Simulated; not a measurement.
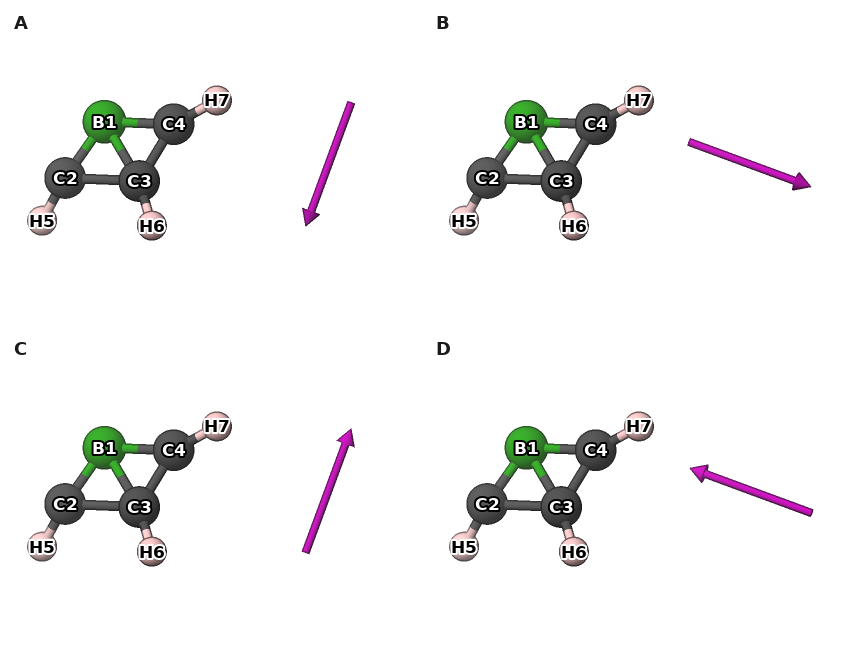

The same molecule four times, each with an arrow. The computed structure is the end point of a PBE0-D4/def2-TZVP optimisation. No frequency run is at hand to confirm it as a minimum. Method: RKS PBE0-D4/def2-TZVP.

> Which arrow points along the dipole moment, from the negative to the positive end?

B. The dipole moment is 1.80 D; it points from the side of H5 to the side of H7 (the outermost atoms at the two ends).

Time and hardware: the PBE0-D4/def2-TZVP run behind this (7 atoms in its input) needed 56 s of wall time on 2 threads of Intel Xeon Platinum 8175M. The host was shared with other jobs. The program was a development build.
